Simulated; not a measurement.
# NbN/MoS₂/NbN, plane by plane

A film of MoS₂ between NbN on both sides, with empty space beyond the electrodes. The picture shows the structure after relaxing the atoms with PBE with D3(BJ) dispersion.

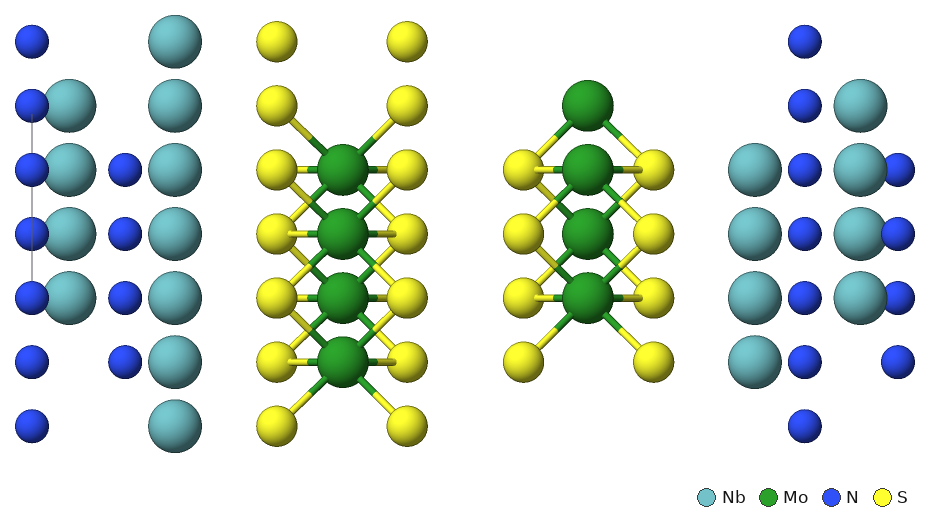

Left to right the picture shows four planes of NbN, six planes that each hold Mo or S, and four planes of NbN. From its first to its last plane the MoS₂ film measures 9.19 Å. On both sides the electrode's nearest plane stands 2.48 Å away. To share one net in the plane, the materials are stretched (+) or compressed (−) along the interface: MoS₂ by −1.4 %.

| plane | atoms | distance to the next (Å) |
| --- | --- | --- |
| 1 | 1 N | 0.91 |
| 2 | 1 Nb | 1.36 |
| 3 | 1 N | 1.22 |
| 4 | 1 Nb | 2.48 |
| 5 | 1 S | 1.61 |
| 6 | 1 Mo | 1.57 |
| 7 | 1 S | 2.84 |
| 8 | 1 S | 1.57 |
| 9 | 1 Mo | 1.60 |
| 10 | 1 S | 2.47 |
| 11 | 1 Nb | 1.22 |
| 12 | 1 N | 1.36 |
| 13 | 1 Nb | 0.91 |
| 14 | 1 N |  |

Run time: 47 s on 4 threads of Arm Neoverse V1, shared host (relaxation of atoms, PBE+D3(BJ), Nb2MoS2N2, 14 atoms, k-mesh 8×8×1, cutoff 420 eV).
